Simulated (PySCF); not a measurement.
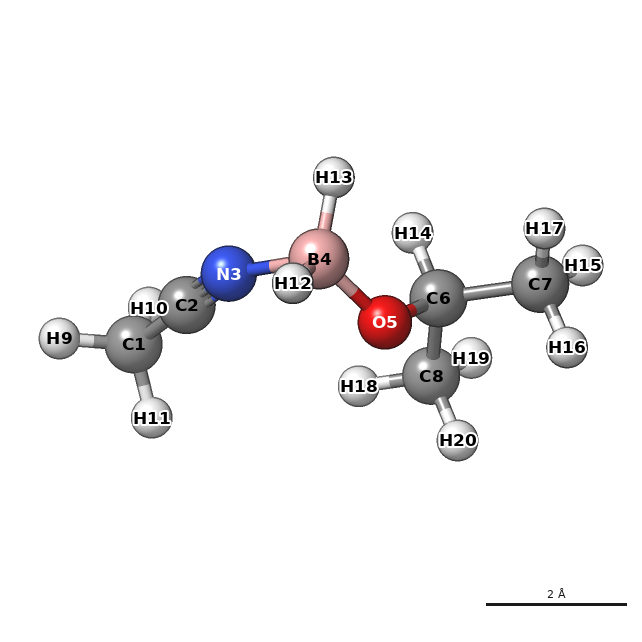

Numbered structure. Geometry: an image of a reaction path computed with GFN2-xTB, not a minimum.

Estimate the angles C1–C2–N3, C2–C1–H9, C2–C1–H11, N3–B4–H13, B4–O5–C6, O5–C6–H14, C6–C7–H16, C6–C7–H17, C6–C8–H19, C7–C6–C8, C7–C6–H14, C8–C6–H14.

```json
{"angle": "C1–C2–N3", "degrees": "179.6"}
{"angle": "C2–C1–H9", "degrees": "109.8"}
{"angle": "C2–C1–H11", "degrees": "109.3"}
{"angle": "N3–B4–H13", "degrees": "102.3"}
{"angle": "B4–O5–C6", "degrees": "120.8"}
{"angle": "O5–C6–H14", "degrees": "110.3"}
{"angle": "C6–C7–H16", "degrees": "109.6"}
{"angle": "C6–C7–H17", "degrees": "109.6"}
{"angle": "C6–C8–H19", "degrees": "110.5"}
{"angle": "C7–C6–C8", "degrees": "110.4"}
{"angle": "C7–C6–H14", "degrees": "108.4"}
{"angle": "C8–C6–H14", "degrees": "108.5"}
```

The PBE0/pcSseg-1 NMR shielding run behind this (20 atoms in its input) took 30 s (wall time) on one thread of Intel Xeon Platinum 8488C, with a peak memory of 0.87 GiB. The host was shared, so the time is rough.
